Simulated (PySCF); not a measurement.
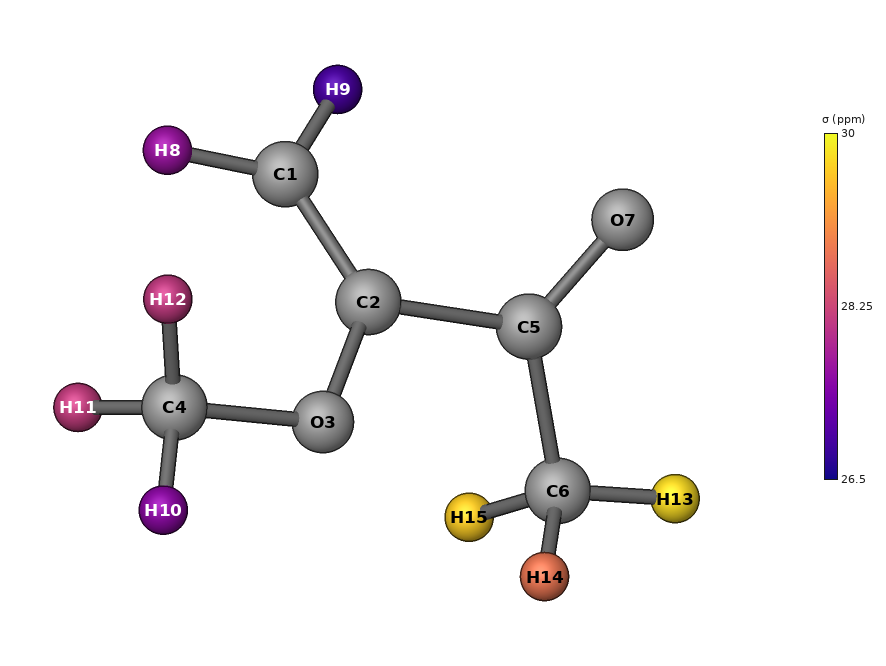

Atoms are coloured by their isotropic NMR shieldings (H only, the others grey). Geometry: an image of a reaction path computed with GFN2-xTB, not a minimum. Method: GIAO PBE0/pcSseg-1 NMR shielding, non-relativistic, gas phase (PySCF 2.14.0).

**Which H atom is the most shielded (lowest chemical shift)?**

H13 (29.76 ppm).

**Which H atom is the least shielded (highest chemical shift)?**

H9 (26.92 ppm).

**How wide is the range of H shifts?**

2.84 ppm.

List the isotropic NMR shieldings of the H atoms.

| atom | σ (ppm) |
| --- | --- |
| H8 | 27.64 |
| H9 | 26.92 |
| H10 | 27.52 |
| H11 | 28.15 |
| H12 | 28.13 |
| H13 | 29.76 |
| H14 | 28.81 |
| H15 | 29.64 |

Cost: the PBE0/pcSseg-1 NMR shielding run behind this (15 atoms in its input) took 15 s of wall time on one thread of Arm Neoverse V1, with a peak memory of 0.75 GiB. The host was shared, so the time is rough.
